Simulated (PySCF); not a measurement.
# H2CO (formaldehyde): levels of theory compared

Wanted: a comparison of 4 runs (PBE/STO-3G, MP2/STO-3G, UMP2/STO-3G, UCCSD(T)/STO-3G) of H2CO (formaldehyde). Input form: a Python script.

Program for the calculation: PySCF 2.14.0.

3 further runs of the same task are left out: 3 set aside as unsound or not needed.

## 1. The structure to begin with

H2CO has 4 atoms, charge 0, and is taken as a singlet. As SMILES, `C=O`. The C1–H4 distance was set to 1.996 Å, away from the relaxed value. At this shape a bond of the SMILES string is far longer than usual.

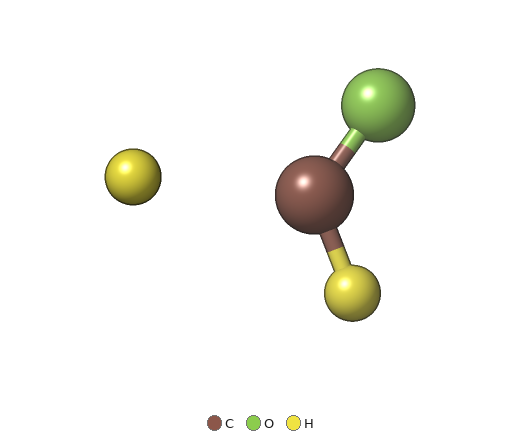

The structure, seen from a chosen angle (carbon brown, oxygen green, hydrogen yellow).

## 2. The energy at PBE/STO-3G (run 1)

Input file run.py:

```python
from pyscf import gto, dft

mol = gto.Mole()
mol.atom = '''
C      0.208628     1.658361     0.000113
O      1.521609     2.691286     1.520587
H     -0.815604     2.720198    -1.487479
H     -0.272687    -2.082289    -0.014173
'''
mol.charge = 0
mol.basis = 'sto-3g'
mol.verbose = 4
mol.max_memory = 1860
mol.unit = 'bohr'
mol.build()

mf = dft.RKS(mol)
mf.xc = 'pbe'
mf.conv_tol = 1e-10
mf.grids.level = 5
mf.kernel()
if not mf.converged:
    mf = mf.newton().run(mf.mo_coeff, mf.mo_occ)

etot = mf.e_tot
print('E(%s) = %.9f' % ('PBE', etot))
```

Command:

```bash
$ OMP_NUM_THREADS=1 python run.py
```

Standard output:

```text
PySCF version 2.14.0

[... 79 lines left out ...]
converged SCF energy = -112.704094704037
E(PBE) = -112.704094704
```

Wall time 1.7 s (1 thread of Arm Neoverse V2, shared host); peak memory 0.17 GiB.

## 3. The energy at MP2/STO-3G (run 2)

Input file job.py:

```python
from pyscf import gto, scf, mp

molecule = gto.M(
    atom=[
    ('C', (0.110401, 0.877567, 0.000060)),
    ('O', (0.805201, 1.424167, 0.804660)),
    ('H', (-0.431599, 1.439467, -0.787140)),
    ('H', (-0.144300, -1.101900, -0.007500)),
],
    charge=0,
    basis='sto-3g',
    verbose=3,
    spin=0,
    max_memory=1860,
)

mf = scf.RHF(molecule)
mf.conv_tol = 1e-10
mf.kernel()
if not mf.converged:
    mf = mf.newton().run(mf.mo_coeff, mf.mo_occ)

pt = mp.MP2(mf, frozen=2).run()
e_final = pt.e_tot
print(f'total energy: {e_final:.8f} hartree')
```

Command:

```bash
$ OMP_NUM_THREADS=1 python job.py
```

Standard output:

```text
converged SCF energy = -112.149146306567
E(RMP2) = -112.319040236549  E_corr = -0.169893929981056
E(SCS-RMP2) = -112.327753116141  E_corr = -0.178606809573451
total energy: -112.31904024 hartree
```

It took 0.6 s on 1 thread of Arm Neoverse V2, shared host; peak memory 0.12 GiB.

Run 3 isn't shown in full; the table further down has it.

## 4. The energy at UCCSD(T)/STO-3G (run 4)

Input file run.py:

```python
from pyscf import gto, cc

molecule = gto.M(
    atom='''
C      0.208628     1.658361     0.000113
O      1.521609     2.691286     1.520587
H     -0.815604     2.720198    -1.487479
H     -0.272687    -2.082289    -0.014173
''',
    max_memory=1860,
    charge=0,
    spin=0,
    unit='bohr',
    basis='sto-3g',
    verbose=3,
)

mf = molecule.UHF()
mf.conv_tol = 1e-10
mf.kernel()
if not mf.converged:
    mf = mf.newton().run(mf.mo_coeff, mf.mo_occ)
for _ in range(3):
    mo, _, stable, _ = mf.stability(return_status=True)
    if stable:
        break
    mf.kernel(mf.make_rdm1(mo, mf.mo_occ))

mycc = cc.CCSD(mf, frozen=2)
mycc.kernel()
e_t = mycc.ccsd_t()
energy = mycc.e_tot + e_t
print('E(%s) = %.9f' % ('CCSD(T)', energy))
```

Command:

```bash
$ OMP_NUM_THREADS=1 python run.py
```

Standard output:

```text
converged SCF energy = -112.149146366313  <S^2> = 2.9272851e-10  2S+1 = 1
<class 'pyscf.scf.uhf.UHF'> wavefunction has an internal instability
converged SCF energy = -112.214503421693  <S^2> = 1.0431089  2S+1 = 2.2742989
<class 'pyscf.scf.uhf.UHF'> wavefunction is stable in the internal stability analysis
E(UCCSD) = -112.362296663333  E_corr = -0.1477932416401313
UCCSD(T) correction = -0.00621066119274352
E(CCSD(T)) = -112.368507325
```

Wall time 0.89 s (1 thread of Arm Neoverse V2, shared host); peak memory 0.12 GiB.

## 5. All runs side by side

```tsv
run	level	integration grid	frozen core orbitals	energy (Eh)	dipole moment (D) of the reference	HOMO energy (eV)	LUMO energy (eV)	wall time
1	PBE/STO-3G	5	–	-112.704095	1.26	-3.07	0.36	1.7 s
2	MP2/STO-3G	–	2	-112.319040	1.38	-6.96	5.12	0.6 s
3	UMP2/STO-3G	–	2	-112.304848	1.16	-8.19	7.69	0.71 s
4	UCCSD(T)/STO-3G	–	2	-112.368507	1.16	-8.19	7.69	0.89 s
```

## 6. Outcome

```
                                          quantity          value
                               run 4: total energy  -112.36851 Eh
       run 4: dipole moment (Hartree–Fock density)         1.16 D
        run 4: HOMO energy (Hartree–Fock orbitals)       -8.19 eV
        run 4: LUMO energy (Hartree–Fock orbitals)        7.69 eV
      run 4: HOMO–LUMO gap (Hartree–Fock orbitals)       15.88 eV
run 4: correlation energy (2 core orbitals frozen)     -154.0 mEh
                             run 4: (T) correction      -6.21 mEh
          run 4: ⟨S²⟩ of the reference determinant          1.043
                              run 4: T1 diagnostic          0.082
```

What this shows: In runs 1, 2, 3, 4 the basis is minimal, so the values are rough. In runs 1, 2 a closed-shell determinant meets a far-stretched bond, which it describes badly. Spin contamination of the reference: run 4 ⟨S²⟩ = 1.04, run 3 ⟨S²⟩ = 1.04. Where it is this large, the reference is a mixture of spin states, and values that rest on it are in doubt. All runs together took 3.9 s, the longest 1.7 s.
